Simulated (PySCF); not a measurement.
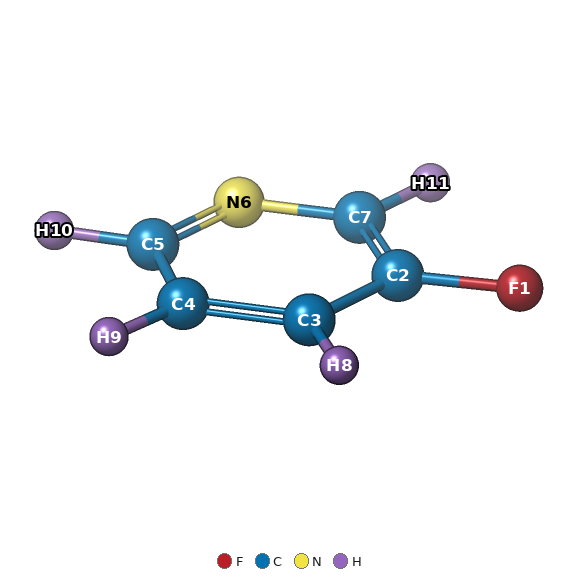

Depth is shown by fading: the farther an atom, the more it takes the colour of the background. The computed structure is the end point of a PBE0-D3(BJ)/def2-SVP optimisation. No frequency run is at hand to confirm it as a minimum.

**What is the conformation of the ring C2–C3–C4–C5–N6–C7?**

It is planar. The Cremer–Pople amplitude Q is 0.00 Å.

**Give the torsion angles round the ring, beginning with the bond from its second to its third atom.**

0°, 0°, 0°, 0°, 0°, 0°.

Cost: the PBE0-D3(BJ)/def2-SVP geometry optimisation behind this (11 atoms in its input) took 59 s of wall time on one thread (processor not recorded).
